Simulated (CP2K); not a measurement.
# Si2H5O (SMILES [SiH2]O[SiH3]) at PM3

Aim: the vertical electron affinity of Si2H5O at PM3, from 2 runs. 

Program for the calculation: CP2K 2026.2.

5 further runs of the same task are left out: 2 that didn't finish, 3 set aside as unsound or not needed. Runs told in other sessions of the task aren't counted.

### 1 The molecule

Si2H5O: 8 atoms, total charge 0, spin state doublet. SMILES: `[SiH2]O[SiH3]`. Geometry: relaxed at PBE0-D4/def2-TZVP. This is one conformer, not always the lowest.

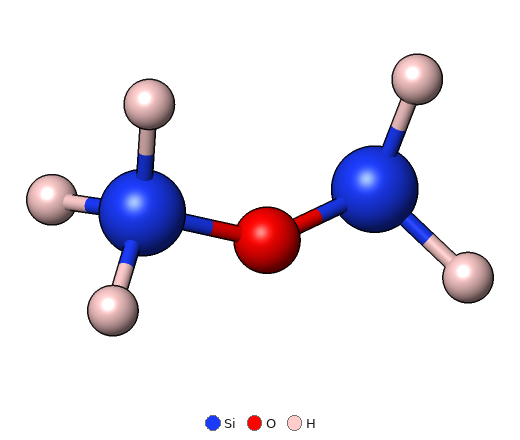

Viewed from a chosen angle; silicon blue, oxygen red, hydrogen pink.

### 2 The energy at PM3

Input file mol.inp:

```
&GLOBAL
   PROJECT_NAME mol
   RUN_TYPE ENERGY
   PRINT_LEVEL MEDIUM
&END GLOBAL

&FORCE_EVAL
   METHOD QUICKSTEP
   &DFT
      CHARGE 0
      MULTIPLICITY 2
      SPIN_POLARIZED T
      &QS
         METHOD PM3
         EPS_DEFAULT 1.0E-10
         &SE
            &COULOMB
               CUTOFF [angstrom] 50
               RC_RANGE [angstrom] 0
            &END COULOMB
            &EXCHANGE
               CUTOFF [angstrom] 50
               RC_RANGE [angstrom] 0
            &END EXCHANGE
         &END SE
      &END QS
      &POISSON
         PERIODIC NONE
         POISSON_SOLVER ANALYTIC
      &END POISSON
      &SCF
         SCF_GUESS ATOMIC
         EPS_SCF 1.0E-07
         MAX_SCF 30
         &OT ON
            MINIMIZER DIIS
            PRECONDITIONER FULL_ALL
         &END OT
         &OUTER_SCF
            EPS_SCF 1.0E-07
            MAX_SCF 8
         &END OUTER_SCF
      &END SCF
      &PRINT
         &MOMENTS
            PERIODIC F
            REFERENCE COM
            MAX_MOMENT 1
         &END MOMENTS
         &MO_CUBES
            NLUMO 1
            NHOMO -1
            WRITE_CUBE F
         &END MO_CUBES
         &HIRSHFELD OFF
         &END HIRSHFELD
      &END PRINT
   &END DFT
   &SUBSYS
      &CELL
         ABC [angstrom] 19.8 20.2 20.3
         PERIODIC NONE
      &END CELL
      &COORD
         Si    -1.281200     0.933000    -0.865900
         O     -0.352300    -0.279200    -0.276900
         Si     0.765000    -0.723000     0.835900
         H     -1.902800     0.458100    -2.133600
         H     -0.440600     2.142000    -1.118700
         H      1.291900    -2.054600     0.453100
         H      0.138100    -0.799300     2.180400
         H      1.874100     0.266000     0.869800
      &END COORD
      &TOPOLOGY
         &CENTER_COORDINATES
         &END CENTER_COORDINATES
      &END TOPOLOGY
   &END SUBSYS
&END FORCE_EVAL
```

Run with:

```console
OMP_NUM_THREADS=1 cp2k.psmp -i mol.inp > mol.out 2>&1
```

The log of the run, shortened:

```text
CP2K| version string:                                       CP2K version 2026.2
[...]
 GLOBAL| Method name                                                        CP2K
[...]
 GLOBAL| Run type                                                         ENERGY
[...]
                             - Atoms:                                          8
[...]
                             - Spherical basis functions:                     17
[...]
 Number of electrons:                                                         10
[...]
     1 OT DIIS     0.15E+00    0.0     0.16748804       -15.9186703748 -1.59E+01
[...]
    14 OT DIIS     0.15E+00    0.0     0.00000007       -18.9593760717 -9.18E-12
  *** SCF run converged in    14 steps ***
  Core-core repulsion energy [eV]:                            734.42819523673177
  Core Hamiltonian energy [eV]:                              -796.08459206327177
  Two-electron integral energy [eV]:                         -908.50892628267877
  Electronic energy [eV]:                                   -1250.33905520461099
  Total energy [eV]:                                         -515.91085996787933
  Atomic reference energy [eV]:                               513.56521365234630
  Heat of formation [kcal/mol]:                               -54.09189334175726
[...]
 SE_DIPOLE| Moment [Debye]         -0.71165756       0.10396280      -0.48538981
 SE_DIPOLE| Derivative [a.u.]       0.00000000       0.00000000       0.00000000
 *** WARNING in qs_scf_post_se.F:140 :: Printing of MO cube files not ***
 *** implemented for Semi-Empirical method.                           ***
 ENERGY| Total FORCE_EVAL ( QS ) energy [hartree]            -18.959376071701552
[...]
```

Run time: 0.68 s. Hardware: 1 thread of Arm Neoverse V2, shared host.

### 3 The singlet anion

Input file molecule.inp:

```
&GLOBAL
  PROJECT_NAME molecule
  RUN_TYPE ENERGY
  PRINT_LEVEL MEDIUM
&END

&FORCE_EVAL
  METHOD Quickstep
  &DFT
    CHARGE -1
    &QS
      METHOD PM3
      EPS_DEFAULT 1.0E-10
      &SE
        &COULOMB
          CUTOFF [angstrom] 50
          RC_RANGE [angstrom] 0
        &END
        &EXCHANGE
          CUTOFF [angstrom] 50
          RC_RANGE [angstrom] 0
        &END
      &END
    &END
    # cluster boundary conditions
    &POISSON
      PERIODIC NONE
      POISSON_SOLVER ANALYTIC
    &END
    &SCF
      SCF_GUESS ATOMIC
      EPS_SCF 1.0E-07
      MAX_SCF 30
      &OT
        MINIMIZER DIIS
        PRECONDITIONER FULL_ALL
      &END
      &OUTER_SCF
        EPS_SCF 1.0E-07
        MAX_SCF 8
      &END
    &END
    # extra output
    &PRINT
      &MOMENTS
        PERIODIC F
        REFERENCE COM
        MAX_MOMENT 1
      &END
      &MO_CUBES
        NLUMO 1
        NHOMO -1
        WRITE_CUBE F
      &END
      &HIRSHFELD OFF
      &END
    &END
  &END
  &SUBSYS
    &CELL
      ABC 19.8 20.2 20.3
      PERIODIC NONE
    &END
    &COORD
      Si    -1.281200     0.933000    -0.865900
      O     -0.352300    -0.279200    -0.276900
      Si     0.765000    -0.723000     0.835900
      H     -1.902800     0.458100    -2.133600
      H     -0.440600     2.142000    -1.118700
      H      1.291900    -2.054600     0.453100
      H      0.138100    -0.799300     2.180400
      H      1.874100     0.266000     0.869800
    &END
    &TOPOLOGY
      &CENTER_COORDINATES
      &END
    &END
  &END
&END
```

Run with:

```console
OMP_NUM_THREADS=1 cp2k.psmp -i molecule.inp > molecule.out 2>&1
```

The log of the run, shortened:

```text
CP2K| version string:                                       CP2K version 2026.2
[...]
 GLOBAL| Method name                                                        CP2K
[...]
 GLOBAL| Run type                                                         ENERGY
[...]
                             - Atoms:                                          8
[...]
                             - Spherical basis functions:                     17
[...]
 Number of electrons:                                                         20
[...]
     1 OT DIIS     0.15E+00    0.0     0.31639052       -16.2474334171 -1.62E+01
[...]
    11 OT DIIS     0.15E+00    0.0     0.00000007       -18.9978982690 -3.84E-12
  *** SCF run converged in    11 steps ***
  Core-core repulsion energy [eV]:                            734.42819523673177
  Core Hamiltonian energy [eV]:                              -817.00025524187754
  Two-electron integral energy [eV]:                         -868.77408452281577
  Electronic energy [eV]:                                   -1251.38729750328525
  Total energy [eV]:                                         -516.95910226655349
  Atomic reference energy [eV]:                               513.56521365234630
  Heat of formation [kcal/mol]:                               -78.26493692497863
[...]
 SE_DIPOLE| Moment [Debye]         -6.14669215       4.09874493      -2.05039395
 SE_DIPOLE| Derivative [a.u.]       0.00000000       0.00000000       0.00000000
 *** WARNING in qs_scf_post_se.F:140 :: Printing of MO cube files not ***
 *** implemented for Semi-Empirical method.                           ***
 ENERGY| Total FORCE_EVAL ( QS ) energy [hartree]            -18.997898269036313
[...]
```

It took 0.44 s on 1 thread of Arm Neoverse V2, shared host.

### 4 Summary of results

At PM3:

```
                                         quantity           value
                     doublet Si2H5O: total energy    -18.95938 Eh
                    doublet Si2H5O: dipole moment          0.87 D
                doublet Si2H5O: heat of formation  -54.1 kcal/mol
                      singlet anion: total energy    -18.99790 Eh
                 singlet anion: heat of formation  -78.3 kcal/mol
vertical electron affinity (to the singlet anion)        1.048 eV
```

At fixed nuclei the extra electron is bound by 1.05 eV (101 kJ/mol). A minimal valence basis can't be trusted even for the sign of an electron affinity.
